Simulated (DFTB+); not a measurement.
Energy and gradient calculation of CH6O2Si2

The run: energy and gradient calculation of CH6O2Si2, SMILES O=C[SiH2]O[SiH3]. Method and program: GFN2-xTB, R-SCC, dispersion built in (DFTB+ 25.1).

The geometry comes from this level: GFN2-xTB.

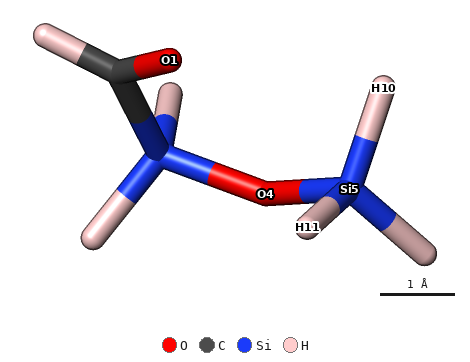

The structure as given in the input (stick view, seen at a tilt; atoms are numbered from 1 in the order of the input). Bond lengths as drawn: C–H 1.11 Å, C–O 1.21 Å, C–Si 1.92 Å, H–Si 1.46 Å and O–Si 1.61 to 1.64 Å.

Input file (dftb_in.hsd):
```
Geometry = GenFormat {
  11 C
  O C Si H
     1  1     -0.743000      1.134300      1.401250
     2  2     -0.207980      0.131530      1.805630
     3  3      0.588900     -1.124500      0.591910
     4  1      0.352010     -0.488580     -0.863260
     5  3     -0.315530      0.782890     -1.664780
     6  4     -0.181800     -0.058260      2.899820
     7  4      2.023280     -1.198460      0.846520
     8  4     -0.125860     -2.393560      0.675200
     9  4      0.012990      0.431220     -3.045660
    10  4     -1.751460      0.778330     -1.416070
    11  4      0.348460      2.005090     -1.230540
}
Hamiltonian = xTB {
  Method = "GFN2-xTB"
  Charge = 0
  Filling = Fermi {
    Temperature [K] = 3000
  }
}
Analysis = {
  PrintForces = Yes
}
Options = {
  WriteResultsTag = Yes
}
ParserOptions = {
  ParserVersion = 14
}
```

Hardware: 1 thread of AMD EPYC (Zen 3), 32 GiB of memory available, shared host.

Command:
```bash
dftb+ > dftb.out
```

What the program printed:
```
|  DFTB+ development version (commit: a23bfb2)

Reading input file 'dftb_in.hsd'
Parser version: 14

--------------------------------------------------------------------------------

Processed input in HSD format written to 'dftb_pin.hsd'

Starting initialization...
--------------------------------------------------------------------------------
OpenMP threads:              1
Chosen random seed:          382424675
Current stacksize:           unlimited
Mode:                        Static calculation
Self consistent charges:     Yes
SCC-tolerance:                 0.100000E-04
Max. scc iterations:                    100
Shell resolved Hubbard:      Yes
Spin polarisation:           No
Nr. of up electrons:            15.000000
Nr. of down electrons:          15.000000
Periodic boundaries:         No
Electronic solver:           Relatively robust
Mixer:                       Broyden mixer
Mixing parameter:                  0.200000
Nr. of chrg. vec. in memory:            100
Max. SCC-cycles:                        100
tblite library version:      0.3.0
-> parametrization:          GFN2-xTB
-> repulsion:                Yes
-> dispersion:               Yes
-> halogen bonding:          No
-> electrostatics:           Yes
   -> isotropic:             Yes
   -> anisotropic:           Yes
   -> third-order:           Yes
Electronic temperature:              0.950045E-02 H      0.258520E+00 eV
Initial charges:             Set automatically (system chrg:   0.000E+00)
Included shells:             O:  s, p
                             C:  s, p
                            Si:  s, p, d
                             H:  s
Extra options:
                             Mulliken analysis
                             Force calculation
Force type                   original

--------------------------------------------------------------------------------

***  Geometry step: 0

 iSCC Total electronic   Diff electronic      SCC error
    1   -0.16624329E+02    0.00000000E+00    0.12644544E+01
    2   -0.16881142E+02   -0.16624329E+02    0.93911319E+00
    3   -0.16941305E+02   -0.25681319E+00    0.38005088E+00
    4   -0.16950473E+02   -0.60163107E-01    0.38026155E+00
    5   -0.16982752E+02   -0.91685269E-02    0.17068429E+00
    6   -0.16985729E+02   -0.32278604E-01    0.82471965E-01
    7   -0.16987219E+02   -0.29772503E-02    0.66125239E-01
    8   -0.16987163E+02   -0.14900963E-02    0.13064939E-01
    9   -0.16987355E+02    0.56479321E-04    0.94590801E-02
   10   -0.16987459E+02   -0.19162807E-03    0.92050317E-02
   11   -0.16987575E+02   -0.10457586E-03    0.26877472E-02
   12   -0.16987569E+02   -0.11585444E-03    0.30230882E-02
   13   -0.16987545E+02    0.63112139E-05    0.13245785E-02
   14   -0.16987539E+02    0.23195326E-04    0.28291229E-03
   15   -0.16987534E+02    0.60984944E-05    0.22532405E-03
   16   -0.16987534E+02    0.52947504E-05    0.17038530E-03
   17   -0.16987535E+02    0.35883181E-06    0.16611798E-04
   18   -0.16987535E+02   -0.16656950E-05    0.74315680E-05

Total Energy:                      -16.8576079126 H         -458.7189 eV
Extrapolated to 0K:                -16.8585143450 H         -458.7435 eV
Total Mermin free energy:          -16.8594207774 H         -458.7682 eV
Force related energy:              -16.8594207774 H         -458.7682 eV

--------------------------------------------------------------------------------
--------------------------------------------------------------------------------
SCC                                    +       0.02 ( 71.9%)       0.04 ( 75.0%)
--------------------------------------------------------------------------------
Missing                                +       0.01 ( 28.1%)       0.01 ( 25.0%)
Total                                  =       0.03 (100.0%)       0.05 (100.0%)
--------------------------------------------------------------------------------
```

File detailed.out:
```
Fermi distribution function

Calculation with static geometry

********************************************************************************
 iSCC Total electronic   Diff electronic      SCC error
   18   -0.16987535E+02   -0.16656950E-05    0.74315680E-05
********************************************************************************

 Total charge:    -0.00000000

 Atomic gross charges (e)
 Atom           Charge
    1      -0.31863398
    2       0.09401314
    3       0.50620582
    4      -0.43858898
    5       0.52580306
    6       0.00822332
    7      -0.06678968
    8      -0.06682337
    9      -0.08655225
   10      -0.07888133
   11      -0.07797574

Nr. of electrons (up):     30.00000000
Atom populations (up)
 Atom       Population
    1       6.31863398
    2       3.90598686
    3       3.49379418
    4       6.43858898
    5       3.47419694
    6       0.99177668
    7       1.06678968
    8       1.06682337
    9       1.08655225
   10       1.07888133
   11       1.07797574

l-shell populations (up)
 Atom Sh.   l       Population
    1   1   0       1.75052717
    1   2   1       4.56810681
    2   1   0       1.15649585
    2   2   1       2.74949101
    3   1   0       1.33843765
    3   2   1       1.78733121
    3   3   2       0.36802532
    4   1   0       1.66692271
    4   2   1       4.77166627
    5   1   0       1.34727413
    5   2   1       1.76696762
    5   3   2       0.35995519
    6   1   0       0.99177668
    7   1   0       1.06678968
    8   1   0       1.06682337
    9   1   0       1.08655225
   10   1   0       1.07888133
   11   1   0       1.07797574

Orbital populations (up)
 Atom Sh.   l   m       Population  Label
    1   1   0   0       1.75052717  s
    1   2   1  -1       1.40504576  p_y
    1   2   1   0       1.82710204  p_z
    1   2   1   1       1.33595901  p_x
    2   1   0   0       1.15649585  s
    2   2   1  -1       0.91806620  p_y
    2   2   1   0       1.02846479  p_z
    2   2   1   1       0.80296002  p_x
    3   1   0   0       1.33843765  s
    3   2   1  -1       0.62774198  p_y
    3   2   1   0       0.49174927  p_z
    3   2   1   1       0.66783997  p_x
    3   3   2  -2       0.09514451  d_xy
    3   3   2  -1       0.09039340  d_yz
    3   3   2   0       0.05893503  d_z2
    3   3   2   1       0.07912275  d_xz
    3   3   2   2       0.04442963  d_x2-y2
    4   1   0   0       1.66692271  s
    4   2   1  -1       1.57109257  p_y
    4   2   1   0       1.49732241  p_z
    4   2   1   1       1.70325129  p_x
    5   1   0   0       1.34727413  s
    5   2   1  -1       0.53272797  p_y
    5   2   1   0       0.58743444  p_z
    5   2   1   1       0.64680521  p_x
    5   3   2  -2       0.14013030  d_xy
    5   3   2  -1       0.01899892  d_yz
    5   3   2   0       0.02164186  d_z2
    5   3   2   1       0.11682399  d_xz
    5   3   2   2       0.06236011  d_x2-y2
    6   1   0   0       0.99177668  s
    7   1   0   0       1.06678968  s
    8   1   0   0       1.06682337  s
    9   1   0   0       1.08655225  s
   10   1   0   0       1.07888133  s
   11   1   0   0       1.07797574  s

Fermi level:                        -0.3303539698 H           -8.9894 eV
Band energy:                       -16.2870979796 H         -443.1945 eV
TS:                                  0.0018128648 H            0.0493 eV
Band free energy (E-TS):           -16.2889108444 H         -443.2438 eV
Extrapolated E(0K):                -16.2880044120 H         -443.2192 eV
Input / Output electrons (q):     30.0000000000     30.0000000000

Energy H0:                         -17.0537201866 H         -464.0553 eV
Energy SCC:                          0.0661849185 H            1.8010 eV
Total Electronic energy:           -16.9875352682 H         -462.2544 eV
Repulsive energy:                    0.1374054347 H            3.7390 eV
Total energy:                      -16.8576079126 H         -458.7189 eV
Extrapolated to 0:                 -16.8585143450 H         -458.7435 eV
Total Mermin free energy:          -16.8594207774 H         -458.7682 eV
Force related energy:              -16.8594207774 H         -458.7682 eV

Non-constrained calculation

SCC converged

Total Forces
    1     -0.000552334920      0.000967885247     -0.000562312412
    2      0.000414438322     -0.000863361876      0.000617073486
    3     -0.000048794013      0.000015756910     -0.000048949529
    4      0.000003461071      0.000023393512      0.000247071601
    5      0.000011518059      0.000054389305      0.000039332997
    6      0.000088972997     -0.000120081329     -0.000137526333
    7      0.000049134367      0.000015753842     -0.000056868195
    8      0.000015160583     -0.000058217747      0.000009955219
    9      0.000010230028     -0.000051698707     -0.000154416819
   10     -0.000027110618      0.000039430639      0.000029148258
   11      0.000035324122     -0.000023249796      0.000017491728

Maximal derivative component:        0.967885E-03 au

Dipole moment:    0.32846650   -0.62648571    0.25659591 au
Dipole moment:    0.83487864   -1.59236798    0.65220181 Debye
```

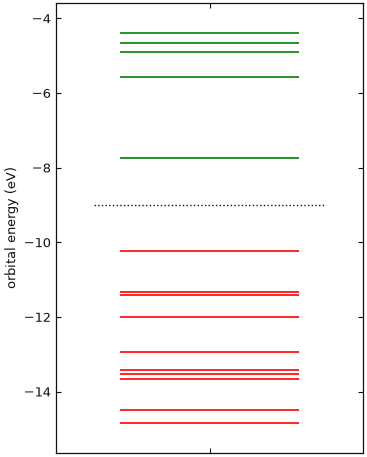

Orbital energies near the frontier; the dotted line parts filled from empty levels, and levels within 0.02 eV of each other stand side by side. Highest filled −10.24 eV, lowest empty −7.75 eV, 2.49 eV apart.

Summary:

```tsv
quantity	value
outcome	converged
Mermin free energy	−16.859421 hartree
basis functions	36
largest force	0.064 eV/Å
HOMO	−10.24 eV
LUMO	−7.75 eV
dipole moment	1.91 D
peak memory	0.065 GiB
```

Notes:

Settings chosen away from the usual ones: electronic_temperature. These settings are looser than, or depart from, a standard set-up, so the numbers are not reference values for this system.

The DFTB+ run behind this (11 atoms in its input) took 0.13 s on one thread of AMD EPYC 7R43 (Zen 3). The machine was shared, so the time is rough.
